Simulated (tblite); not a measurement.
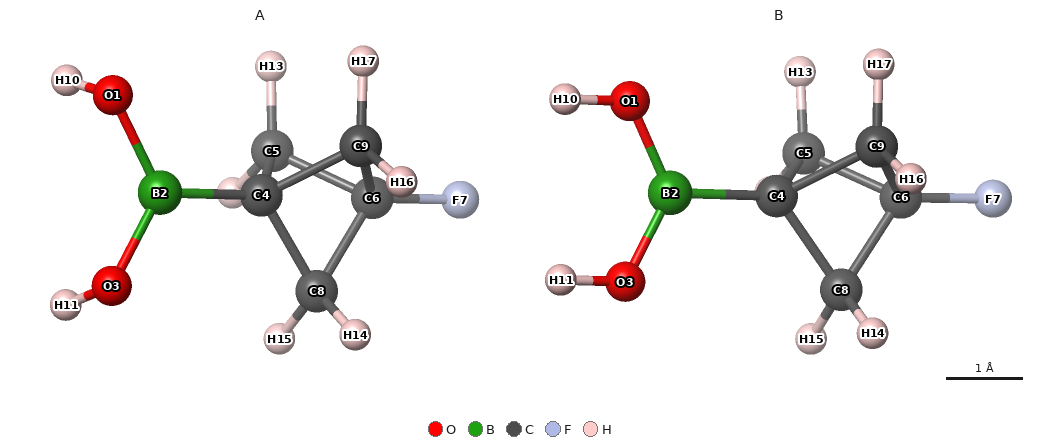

Two geometries of C5H8BFO2, drawn at one scale. One is the start of a relaxation, the other its converged end. Style: ball-and-stick. Shown at a tilt.

All numbers below come from GFN2-xTB geometry optimisation, gas phase in tblite 0.8.0. 

Which one is relaxed?

Answer. Structure B is the relaxed one. The atom that moves furthest after the best rigid fit is an H atom (0.93 Å). Largest moves by element: H 0.93 Å, O 0.41 Å, B 0.28 Å, F 0.21 Å, C 0.19 Å. Some distances before and after: B–O 1.473 → 1.352 Å, C–H 1.121 → 1.086 Å, C–C 1.526 → 1.558 Å, H–O 0.987 → 0.958 Å. Bond angles that change, for instance: B–O–H 105.0° → 118.1°, O–B–O 119.0° → 124.3°, C–C–C 68.7° → 73.5°. Groups turn about B–O by about 90°, B–O by about 90°. The energy falls by 39.5 kcal/mol in 48 geometry steps. The run took 0.31 s on 1 thread of Arm Neoverse V1, on a shared host.
